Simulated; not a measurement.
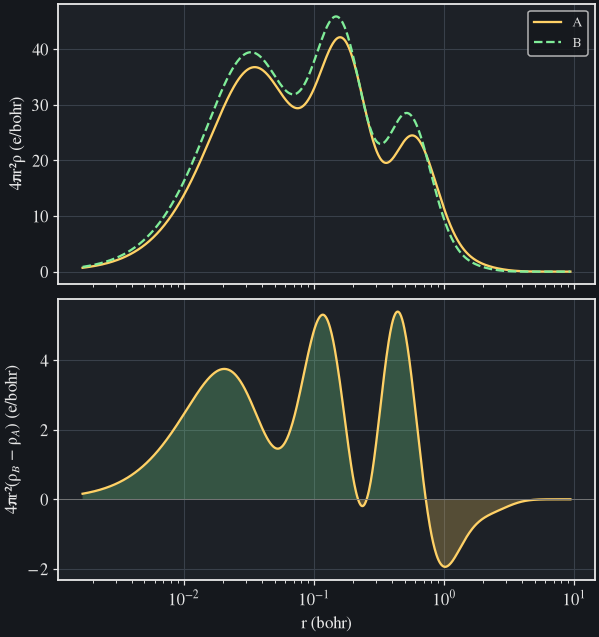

Two nuclei with the same 29 electrons, [Ar] 3d10 4s1 (high spin), were computed: Ge³⁺; Zn⁺. Theory: scalar-relativistic Kohn-Sham, LB94 model potential, spin-polarised, spherical densities, finite nucleus (computed with the in-house radial solver).

The plot shows both radial densities and the radial density of run B less that of run A; on the logarithmic r axis, areas aren't charges.

> Which run is A and which is B? Where does the charge move?

A is Zn⁺; B is Ge³⁺. B holds 2.1 electrons more than A where the difference is positive (most at r = 0.44 bohr) and 2.1 electrons fewer where it is negative (most at r = 1.0 bohr), with no net change. The larger nuclear charge draws every shell in.

Run times: of two timed runs behind this, the shorter needed 4.3 s of wall time and the longer 4.8 s, on one thread (processor not recorded).
